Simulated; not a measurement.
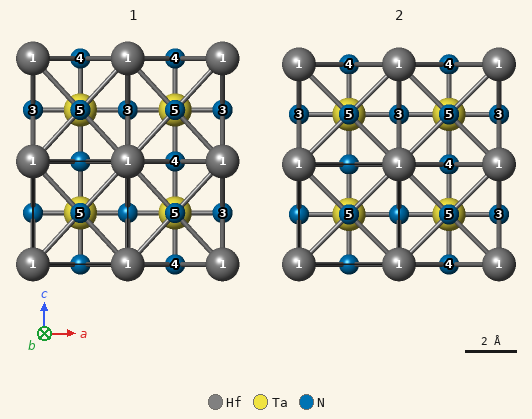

Two geometries of solid HfTaN₃ (a generated structure, set up in Pmmm) (coarse preliminary run), drawn at one scale. One is the start of a relaxation, the other its converged end. Style: ball-and-stick. Shown: the cell of the calculation, repeated 2 × 1 × 2 with one cell outlined, along the b axis.

Level of theory: DFT PBE, scalar-relativistic, plane waves, PAW. (plane-wave cutoff 420 eV; k-point mesh 4 × 4 × 4; occupations gaussian; smearing width 0.1 eV; no spin polarisation; cell and atoms relaxed; force threshold 0.04 eV/Å; at most 70 steps)

### Which geometry has the lower energy?

Structure 2 is the relaxed one. Over 4 accepted moves (6 points after the start) the energy falls by 73.0 meV per atom. All forces vanish by symmetry, so only the cell relaxes. The pressure goes from 13.32 to 0.00 GPa. The SCF was repeated twice at an unchanged geometry on a basis and grid sized afresh for the cell, which shifted the energy by 3.3 meV per atom at most. No atom moves by more than 0.005 Å relative to the cell. The drawn cell changes as follows: a 3.780 → 3.989 Å (+5.5 %), b 3.902 → 3.990 Å (+2.3 %), c 4.108 → 3.990 Å (−2.9 %); the volume changes by +4.8 %. Near-neighbour distances that change, for instance: Hf–N 2.716 → 2.821 Å, N–Ta 1.890 → 1.995 Å, N–Ta 2.054 → 1.995 Å, Hf–Ta 3.405 → 3.455 Å. Among the angles between lasting bonds that change: Hf–N–Hf 94.8° → 90.0°, Hf–N–Hf 85.2° → 90.0°, Hf–N–Hf 92.9° → 90.0°. The space group (tolerance 0.01 Å) goes from Pmmm (No. 47) to Pm-3m (No. 221).

Limits of the set-up: the k-point mesh is coarse for a cell with partly filled bands.

Run time: the PBE cell relaxation behind this (5 atoms in its input) took 8.9 s on one thread of AMD EPYC 9R45 (Zen 5), with a peak memory of 0.44 GiB. Command: `dft run input.yaml --threads 1 --pin off --max-ram 2560MiB --backend cpu --events-out ev --progress --plain --runs-dir out`. The host was shared, so the time is rough. The program was a development build.
